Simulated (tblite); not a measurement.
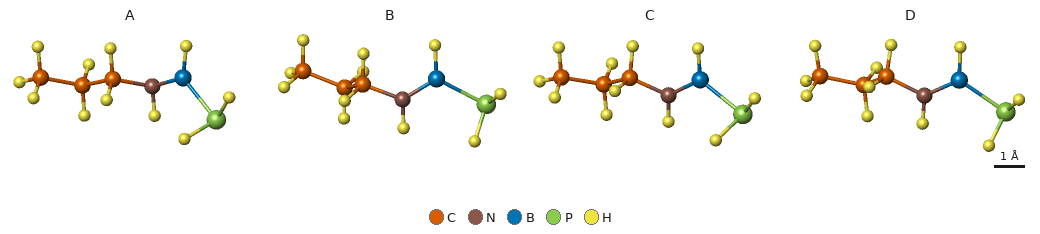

4 geometries from one relaxation of C₃H₁₁BNP, in shuffled order. The picture is a ball-and-stick view, seen at a tilt.

These are results of GFN2-xTB geometry optimisation, gas phase (tblite 0.8.0), not measurements. 

> Put them in the order of the run, from the start to the converged end.

A, C, D, B. They are steps 0, 18, 47, 116, at +1.109 eV, +0.276 eV, +0.054 eV relative to the last. The largest move after the best rigid fit is that of an H atom, 1.38 Å. By element the largest moves are H 1.38 Å, N 1.14 Å, P 0.90 Å, C 0.59 Å, B 0.28 Å. Near-neighbour distances that change, for instance: B–N 1.535 → 1.377 Å, H–P 1.455 → 1.383 Å, C–H 1.121 → 1.092 Å, B–P 1.941 → 1.911 Å. Among the angles between lasting bonds that change: C–N–B 110.2° → 127.7°, B–N–H 108.2° → 120.5°, B–P–H 93.3° → 97.8°. Among other motions, groups turn about B–P by about 40°. The energy falls by 1.109 eV in 116 geometry steps.

Time and hardware: the GFN2-xTB geometry optimisation behind this (17 atoms in its input) needed 2.1 s on one thread of Intel Xeon at 2.5 GHz, with a peak memory of 0.18 GiB. The host was shared, so the time is rough.
